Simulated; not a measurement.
# BN (CsCl type): independent-particle optics

Aim: the dielectric function of BN (CsCl type) in the independent-particle picture, and how it depends on the functional. The runs, in order: optics with PBE on 8×8×8; optics with r2SCAN on 8×8×8.

Method: plane waves, PAW; no local fields, no excitons.

### 1 The system as given

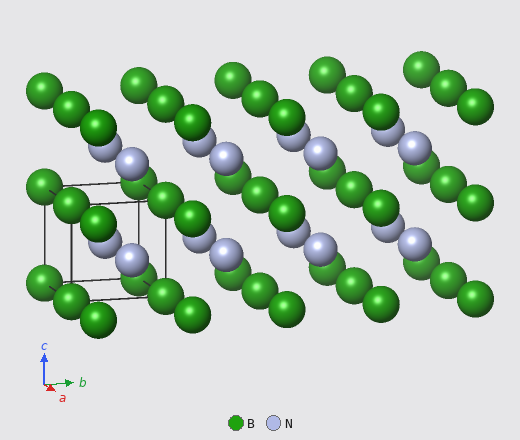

Start, viewed slightly off an axis; boron green, nitrogen light blue. 2×4×2 cells are drawn. Atoms on the faces are drawn again on the opposite ones.

As a file:

```
B N
1.0
     2.31480    0.00000    0.00000
     0.00000    2.31480    0.00000
     0.00000    0.00000    2.31480
B N
1 1
Direct
  0.00000 0.00000 0.00000
  0.50000 0.50000 0.50000
```

The cell was relaxed beforehand with r2SCAN; those runs aren't shown.

### 2 Optics, PBE

Input file input.yaml:

```yaml
crystal:
  lattice:
    - [2.3148041859, 0.0, 0.0]
    - [0.0, 2.3148041859, 0.0]
    - [0.0, 0.0, 2.3148041859]
  atoms:
    - { symbol: B, position: [0.0, 0.0, 0.0] }
    - { symbol: "N", position: [0.5, 0.5, 0.5] }
kpoints:
  mp_grid: { grid: [8, 8, 8] }
hamiltonian:
  xc: pbe
scf:
  occupations: { method: fermi_dirac, width: 0.02 }
output:
  optics:
    e_range: [0, 12]
    de: 0.05
    sigma: 0.1
    bands: { spectra_wanted_up_to: 12 }
```

The run is started by

```console
$ dft run input.yaml --threads 4 --pin off --max-ram 3686MiB --backend cpu --events-out ev --progress --plain --runs-dir out
```

What it wrote:

```text
Warning: RAYON_NUM_THREADS=4 ignored (pool sized by the plan → 4); use --threads N
Engine: dft, x86_64-unknown-linux-gnu
Pseudopotentials: kind: paw
Pseudopotential: B, paw, valence charge 3, recommended cutoff 420 eV (normal), B.paw
Pseudopotential: N, paw, valence charge 5, recommended cutoff 420 eV (normal), N.paw
Functional definition: PBE
  parameter kappa = 0.804
  parameter beta = 0.06672455060314922
  exchange = pbe_x(kappa = kappa, mu = beta*pi^2/3)
  correlation = pbe_c(beta = beta)
Crystal: 2 atoms, lattice volume = 12.403 Å³
Basis set: ecut = 420 eV, 251 PW (Γ)
Bands: 8, of which v1, the nominal top of the filled ones, is band 4 counted from 1 (3 counted from 0)
Symmetry: 48 space group operations
Space group: Pm-3m (ITA 221), of the structure as read, at distance tolerance 2.3e-5 Å
k-points: 35 of 512
Non-local potential: B, projectors of the file, l = 0: 2, l = 1: 2, l = 2: 1
Non-local potential: N, projectors of the file, l = 0: 2, l = 1: 2, l = 2: 1
PAW form: soft (Blöchl's): semilocal exchange-correlation on the pseudo side does not see the compensation charge
PAW one-centre angular grid: B, 110 points (default); XC on 64 Gauss nodes
PAW one-centre angular grid: N, 110 points (default); XC on 64 Gauss nodes
Initial density: superposition of atomic densities (neutral atoms: chi_scale 0, normalization atom), corrected by the library's trained network
Initial wavefunctions: pseudopotential atomic-orbital guess
Functional: x = pbe(κ = 0.804, μ = 0.2195149727645171), c = pbe(β = 0.06672455060314922)
SCF iter   1: F=—  HF=-534.856065 eV  |F-HF|=—  |Δ(HF+E_count)|=         —  Δρ=6.75e-3  dr2=5.62e-3  ethr=1.77e-3  ⟨swp⟩=4.5  Hψ=1749  notcnv=0
preconditioner: auto → none  [insulator: Δε(μ)=0.160 eV  Ē_g=13.977 eV  σ=0.020 eV  W_gap=0.93  n_scr=0 (ndim 8)  ℏωp=29.8 eV  f_vac=0.000  D(μ)=0.60/eV (n_scr^D=6)  ε∞_Penn≈5.6]
SCF iter   2: F=—  HF=-534.855006 eV  |F-HF|=—  |Δ(HF+E_count)|=   1.06e-3  Δρ=3.18e-3  dr2=1.28e-3  ethr=7.02e-5  ⟨swp⟩=1.3  Hψ=578  notcnv=0
SCF iter   3: F=—  HF=-534.854799 eV  |F-HF|=—  |Δ(HF+E_count)|=   2.06e-4  Δρ=2.04e-4  dr2=3.26e-6  ethr=1.60e-5  ⟨swp⟩=2.2  Hψ=403  notcnv=0
SCF iter   4: F=—  HF=-534.854799 eV  |F-HF|=—  |Δ(HF+E_count)|=   5.04e-7  Δρ=3.53e-5  dr2=7.48e-8  ethr=4.08e-8  ⟨swp⟩=2.1  Hψ=369  notcnv=0
SCF iter   5: F=—  HF=-534.854798 eV  |F-HF|=—  |Δ(HF+E_count)|=   6.94e-7  Δρ=3.87e-6  dr2=1.34e-9  ethr=9.35e-10  ⟨swp⟩=2.2  Hψ=416  notcnv=0
SCF iter   6: F=—  HF=-534.854798 eV  |F-HF|=—  |Δ(HF+E_count)|=  5.74e-11  Δρ=3.24e-7  dr2=1.02e-11  ethr=1.68e-11  ⟨swp⟩=1.3  Hψ=305  notcnv=0
SCF iter   7: F=-534.854798 eV  HF=-534.854798 eV  |F-HF|=1.14e-13  |Δ(HF+E_count)|=  2.39e-12  Δρ=2.11e-8  dr2=3.23e-14  ethr=1.00e-12  ⟨swp⟩=2.1  Hψ=576  notcnv=0
SCF 1 converged in 7 iterations: F = -534.854798 eV  dr2 = 3.23e-14
NSCF: frozen V_eff on 35 k-points
Optics k sum: 0 of 35 k-points
[...]
output.optics: what the bands over the 11 summed would add to eps1, eps2 and the energy-loss function is held between a lower and an upper bound (6 Lanczos steps). eps1, eps2 and their loss function (loss_summed_bands) are given on every row as the summed bands alone make them. Along an axis, on a row where the two bounds hold the loss function to about 1 % of the greater of itself and 0.5 % of |1/eps|, its cell (loss_completed) is given, with the completed eps1 and eps2 that it is formed of (a cell that is left empty reads nan in the table and null in the record). The two bounds hold it so along every axis on all 240 rows up to 12.000 eV. The run works to bound the rows up to 12.000 eV and no higher ones: a peak of the loss function over that energy may be left empty with no warning. To have the run work for it, set output.optics.bands.spectra_wanted_up_to to a higher energy. perfect_screening_sum, loss_f_sum_n_eff and, beside carriers, perfect_screening_limit are those of loss_summed_bands: over the bounded function the two sums would run over rows that are not all bounded, and lack what the bands left out lay past the top of the energy grid. Bounded is said of the bands left out alone, which are those that the basis at basis.ecutwfc holds: it says nothing of that cutoff, of the k-point mesh, of what the sum inside its cells errs by (eps2_relative_error), of the factors of all_electron_strengths, nor of how far the SCF is converged. The bands left out are taken at the k-points, and what their mean over the points' cells stands off that by is in neither bound: the run's estimate of it, which the test of a row counts in, is 0.09 % of |eps| at the most among the values given; where the mean stood off by over 0.5 % the points' spread read 0.1 to 3 times that
SCF converged after 7 iterations
Free energy (F): -534.854798 eV
Harris-Foulkes:  -534.854798 eV  (|F-HF|=1.14e-13)
Internal energy: -534.853943 eV  (E = F + TS)
E sigma→0 (E₀):  -534.854371 eV
Entropy (-TS):   -0.000855 eV (-0.428 meV/atom)
Fermi energy:    12.840495 eV
--- Per-component energies (eV) ---
  E_band       = 37.286497
  E_kinetic    = 171.484200
  E_local      = -130.235886  (includes V_loc(G=0)·N_el)
  E_nonlocal   = 58.649034
  E_hartree    = 35.135097
  E_xc         = -90.681345
  E_vxc        = -112.715243  (∫ρ·V_xc dr)
  E_paw        = -204.327968  (= ΣΔE_a)
  E_vpaw       = -20.165889  (= ΣTr[D̂ρ^β])
  E_aug_tail   = 0.000088  (compensation charges beyond the density's cutoff)
  E_ewald      = -374.877164
  E_smearing   = -0.000855  (= −TS)
  E_closure    = 0.000000  (closes the sum)
  Σ components = -534.854798   (vs F -534.854798, Δ=0.00e0)
--- Band table (eV; the first three rows and the last of 35) ---
  k-point 0: bands = ["-8.4853", "10.6046", "10.6046", "10.6046", "14.2819", "23.7698", "23.7698", "23.7698"]
  k-point 1: bands = ["-8.1518", "8.4468", "10.8854", "10.8854", "15.1306", "22.7060", "23.2899", "23.2899"]
  k-point 2: bands = ["-7.1808", "4.8569", "11.6678", "11.6678", "16.0017", "21.5539", "21.9936", "21.9936"]
  k-point 34: bands = ["1.7321", "7.8038", "7.8038", "7.8038", "11.2787", "11.2787", "11.2787", "15.8498"]
```

It took 1.9 s on 4 threads of Intel Xeon 6975P-C (Granite Rapids), shared host; peak memory 0.61 GiB.

From the head of optics.tsv:

```
# eps2_relative_error = 0.0052
# drude_weight_relative_error = 0.0500
# drude_damping_ev = 0e0
# drude_plasma_energy_squared_ev2(xx yy zz xy xz yz) = 163.172195 163.172195 163.172195 0.000000 0.000000 0.000000
# drude_plasma_energy_ev(xx yy zz) = 12.773887 12.773887 12.773887
# f_sum_n_eff(xx yy zz) = 5.910542 5.910542 5.910542 of n_electrons = 8.000000
# n_bands = 11
# n_bands_set_by = photon_energy
# valid_up_to_ev = 24.538645
```

The dielectric function from optics.tsv (isotropic), one row in 8 (narrow peaks fall between the rows):

```
E (eV)  ε₂ xx      ε₁ xx
  0.05  31.83  -65108.00
  0.45  95.57    -726.93
  0.85  67.31    -253.86
  1.25  17.39    -125.19
  1.65   7.11     -67.93
  2.05   3.83     -40.57
  2.45   2.46     -25.13
  2.85   1.83     -15.27
  3.25   1.59      -8.10
  3.65   1.85      -1.53
  4.05   5.46       4.08
  4.45  11.98       5.14
  4.85  13.17       4.77
  5.25  16.04       4.11
  5.65  25.61       2.04
  6.05  18.70     -10.43
  6.45  13.47      -9.62
  6.85  10.39     -10.49
  7.25   7.83      -9.49
  7.65   6.13      -8.30
  8.05   5.03      -7.58
  8.45   4.10      -6.82
  8.85   3.47      -6.24
  9.25   2.64      -5.67
  9.65   2.15      -4.95
 10.05   1.79      -4.36
 10.45   1.52      -3.84
 10.85   1.32      -3.38
 11.25   1.16      -2.99
 11.65   1.02      -2.64
```

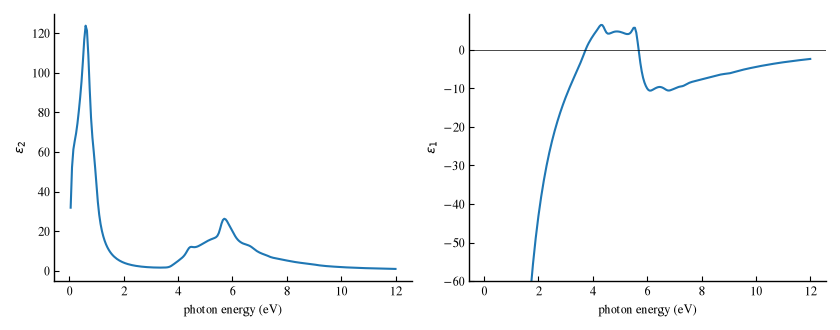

Imaginary (left) and real part (right) of the dielectric function. The free carriers drive ε₁ far below the frame at low energy.

Tallest peaks of ε₂: 123.7 at 0.60 eV, 26.2 at 5.70 eV.

### 3 Optics, r2SCAN

Edit input.yaml of step 2 so:

```diff
@@ -11,3 +11,3 @@
 hamiltonian:
-  xc: pbe
+  xc: r2scan
 scf:
@@ -20 +20,5 @@
     bands: { spectra_wanted_up_to: 12 }
+  write_density: true
+  write_potential: true
+  elf: true
+  volumetric_format: npy
```

The run is started by

```console
$ dft run input.yaml --threads 4 --pin off --max-ram 3686MiB --backend cpu --events-out ev --progress --plain --runs-dir out
```

What it wrote, cut to the lines that bear on the results:

```text
Warning: RAYON_NUM_THREADS=4 ignored (pool sized by the plan → 4); use --threads N
[...]
[... 1 set-up line as earlier in the session ...]
Pseudopotential: B, paw, valence charge 3, recommended cutoff 500 eV (meta_gga), B.paw
Pseudopotential: N, paw, valence charge 5, recommended cutoff 500 eV (meta_gga), N.paw
Functional definition: r2SCAN
[...]
Crystal: 2 atoms, lattice volume = 12.403 Å³
Basis set: ecut = 500 eV, 305 PW (Γ), exchange–correlation on 72×72×72 points (64 copies of the dense FFT grid, shifted against one another)
Bands: 8, of which v1, the nominal top of the filled ones, is band 4 counted from 1 (3 counted from 0)
[... 2 set-up lines as earlier in the session ...]
k-points: 35 of 512
[...]
SCF iter   1: F=—  HF=-535.883454 eV  |F-HF|=—  |Δ(HF+E_count)|=         —  Δρ=9.67e-3  dr2=7.54e-3  dr2_τ=6.76e-2  ethr=1.77e-3  ⟨swp⟩=5.0  Hψ=1876  notcnv=0
[...]
SCF iter   9: F=-535.953656 eV  HF=-535.953656 eV  |F-HF|=1.93e-12  |Δ(HF+E_count)|=  1.60e-10  Δρ=2.30e-7  dr2=4.34e-12  dr2_τ=3.43e-13  ethr=1.00e-12  ⟨swp⟩=1.2  Hψ=864  notcnv=0
[...]
NSCF: frozen V_eff on 35 k-points
[...]
SCF converged after 9 iterations
Free energy (F): -535.953656 eV
[...]
E sigma→0 (E₀):  -535.953262 eV
Entropy (-TS):   -0.000787 eV (-0.393 meV/atom)
Fermi energy:    12.821212 eV
[...]
--- Band table (eV; the first three rows and the last of 35) ---
  k-point 0: bands = ["-9.7663", "10.4822", "10.4822", "10.4822", "14.3138", "24.8545", "24.8545", "24.8545"]
[...]
```

Run time: 2.4 s. Hardware: 4 threads of Intel Xeon 6975P-C (Granite Rapids), shared host; peak memory 0.65 GiB.

From the head of optics.tsv:

```
# eps2_relative_error = 0.0040
# drude_weight_relative_error = 0.0500
# drude_damping_ev = 0e0
# drude_plasma_energy_squared_ev2(xx yy zz xy xz yz) = 169.564616 169.564616 169.564616 0.000000 0.000000 -0.000000
# drude_plasma_energy_ev(xx yy zz) = 13.021698 13.021698 13.021698
# f_sum_n_eff(xx yy zz) = 6.244440 6.244440 6.244440 of n_electrons = 8.000000
# n_bands = 11
# n_bands_set_by = photon_energy
# valid_up_to_ev = 25.890811
```

The dielectric function from optics.tsv (isotropic), one row in 15 (narrow peaks fall between the rows):

```
E (eV)  ε₂ xx      ε₁ xx
  0.05  31.92  -67666.00
  0.80  81.64    -296.10
  1.55   8.02     -80.83
  2.30   2.65     -31.71
  3.05   1.48     -13.19
  3.80   1.43      -2.30
  4.55   7.41       6.37
  5.30  12.42       4.33
  6.05  20.80       4.50
  6.80  14.27      -9.24
  7.55   8.80      -9.30
  8.30   5.70      -7.49
  9.05   4.02      -6.34
  9.80   2.86      -5.41
 10.55   1.92      -4.31
 11.30   1.43      -3.44
```

Tallest peaks of ε₂: 122.8 at 0.60 eV, 22.5 at 6.25 eV.

### 4 The levels side by side

| level | mesh | tallest peak of ε₂ | time |
| --- | --- | --- | --- |
| PBE | 8×8×8 | 123.7 at 0.60 eV | 1.9 s |
| r2SCAN | 8×8×8 | 122.8 at 0.60 eV | 2.4 s |

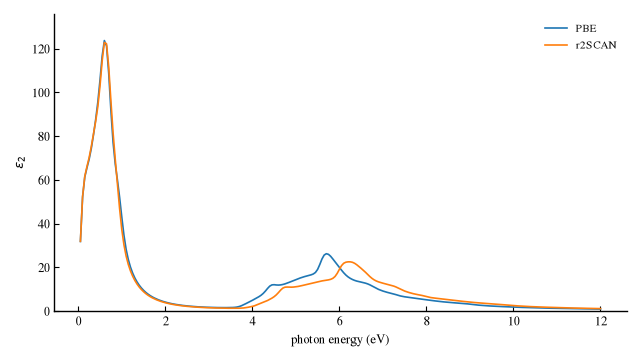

ε₂ by level.

### 5 Outcome

| quantity | value |
| --- | --- |
| tallest peak of ε₂, PBE | 123.7 at 0.60 eV |
| tallest peak of ε₂, r2SCAN | 122.8 at 0.60 eV |

What this shows: The bands overlap (by 2.8 to 2.9 eV on the mesh), so no ε∞ is quoted there; free carriers add a Drude term, which without damping shows in ε₁ alone. For such bands the peaks and the Drude weight on a 8×8×8 mesh aren't converged.
